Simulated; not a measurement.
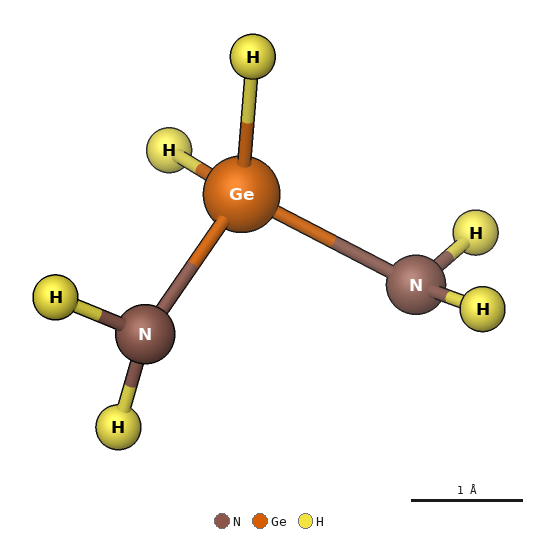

The geometry was computed by an optimisation with PBE0-D4/def2-TZVP. No frequency run is at hand to confirm it as a minimum.

Q: Give the formula.

A: GeH₆N₂, 9 atoms: 1 germanium, 6 hydrogen and 2 nitrogen.

Q: How many bonds of each kind are drawn?

A: 4 N–H, 2 Ge–N, 2 Ge–H.

Q: What is its SMILES?

A: [NH2][GeH2][NH2]

Q: Which point group does it belong to?

A: C2.

The PBE0-D4/def2-TZVP relaxation behind this (9 atoms in its input) took 13 s of wall time on 4 threads (processor not recorded). The program was a development build.
